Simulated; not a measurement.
## Electronic structure of CH$_{4}$ClNSi (SMILES C=N[SiH2]Cl) in real space

The calculation's input:

```
crystal:
  periodic: [false, false, false]
  atoms:
    - { symbol: C, position_ang: [-0.82747, 1.34503, -0.17662] }
    - { symbol: "N", position_ang: [-0.03509, 0.57148, 0.39442] }
    - { symbol: Si, position_ang: [0.69547, -0.94837, 0.06105] }
    - { symbol: Cl, position_ang: [0.07797, -2.1146, 1.57921] }
    - { symbol: H, position_ang: [-1.26934, 1.17249, -1.16204] }
    - { symbol: H, position_ang: [-1.11546, 2.27002, 0.31769] }
    - { symbol: H, position_ang: [2.11869, -0.66375, 0.17232] }
    - { symbol: H, position_ang: [0.35521, -1.63229, -1.18604] }
basis:
  gaussian: { orbitals: def2-SVP }
hamiltonian:
  xc: pbe0
  dispersion: d4
relax:
  f_tol: 0.015
  max_steps: 40
output:
  orbitals: {}
```

Launched as:

```sh
dft run input.yaml --threads 1 --pin off --max-ram 2048MiB --backend cpu --events-out ev --progress --plain --runs-dir out
```

The fields are those of the run's last geometry, not of the input's.

Method: RKS PBE0-D4/def2-SVP.

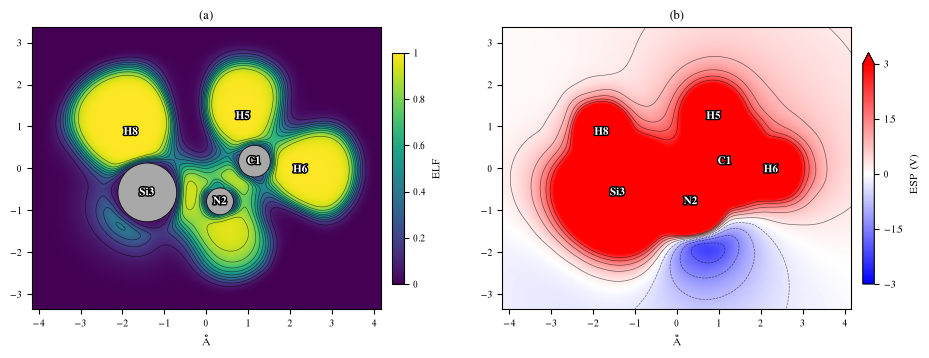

Figure 1. (a) electron localisation function; (b) molecular electrostatic potential on the plane of atoms N2, Si3 and H8. Grey discs cover the atomic cores in the ELF map.

### Describe what can be read from this map.

- Atoms in the plane: C, N, Si and H.
- C–N (1.26 Å): the ELF peaks at about 0.90 between the atoms: a multiple bond.
- Si–N (1.75 Å): the ELF peaks at about 0.95 between the atoms: a polar covalent bond.
- C–H (1.11 Å): the ELF climbs to about 1 towards the hydrogen, as it does in any bond to H; an ordinary covalent bond to hydrogen.
- Si–H (1.50 Å): the ELF climbs to about 1 towards the hydrogen.
- The ELF also peaks beside N2, away from the bonds: lone-pair regions.
- In this plane, outside the dense part of the molecule, the potential is most negative (−2.2 V) near N2.

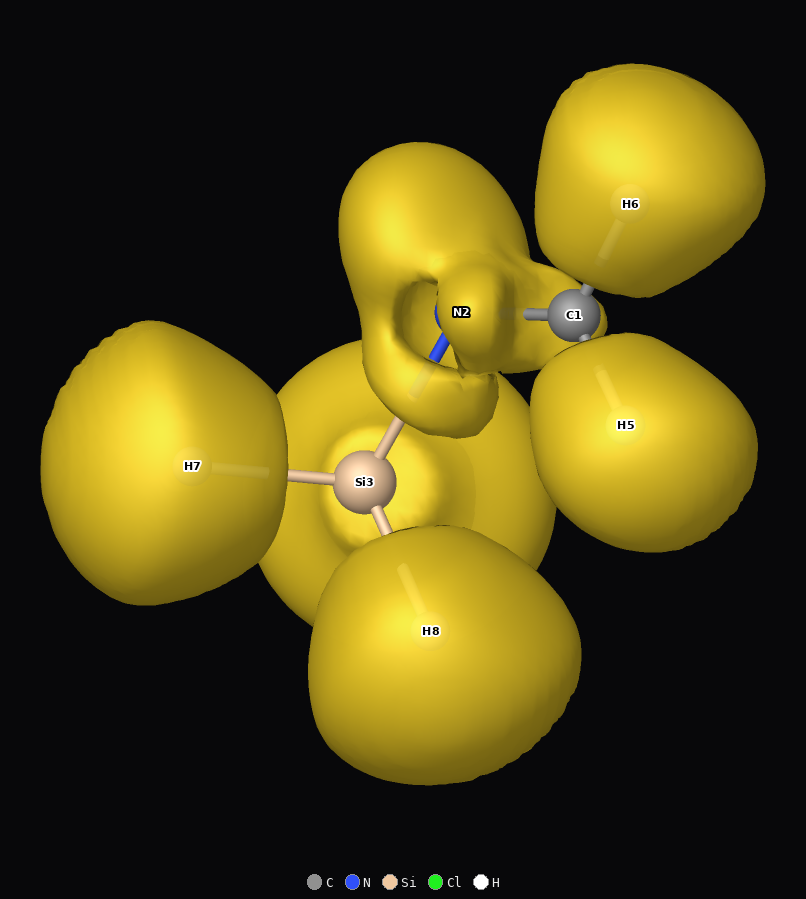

Figure 2. Isosurface of the electron localisation function at 0.75 (yellow), seen at an oblique angle. Core shells and regions of very low density are left out.

### Where are the electrons localised?

The ELF exceeds this value in four regions around hydrogen nuclei, one region on Cl in which the atom's valence shell and bonds are merged and one region on N in which the atom's valence shell and bonds are merged.

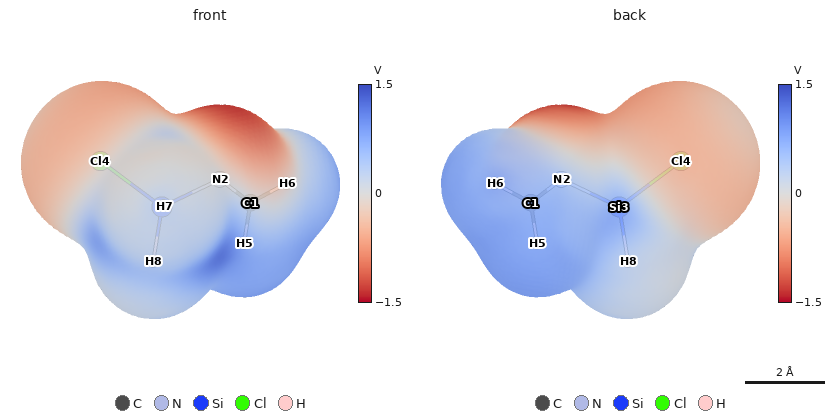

Figure 3. The electrostatic potential painted on the density surface at 0.001 e/bohr³, seen from the front and from behind; red is negative and blue positive.

### Describe the electrostatic potential map.

The most negative region (about −1.3 V) lies over N2, the most positive (about +1.1 V) over Si3. N2 is a likely acceptor of a hydrogen bond.

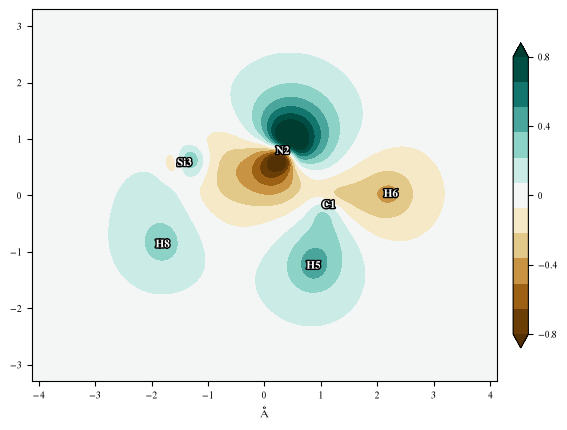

Figure 4. One frontier orbital on the plane of atoms H5, C1 and H6 (values in Å⁻³ᐟ²; the overall sign is arbitrary).

### Which orbital is it: HOMO or LUMO?

The HOMO, at −7.41 eV. By Hirshfeld shares it lies mainly on N2 (about 60 %), C1 (about 10 %), Si3 (about 10 %), H5 (about 10 %) and H6 (about 5 %).

Run time: the PBE0-D4/def2-SVP relaxation behind this (8 atoms in its input) took 43 s of wall time on one thread of Arm Neoverse V1, with a peak memory of 0.16 GiB. The host was shared, and the program was a development build.
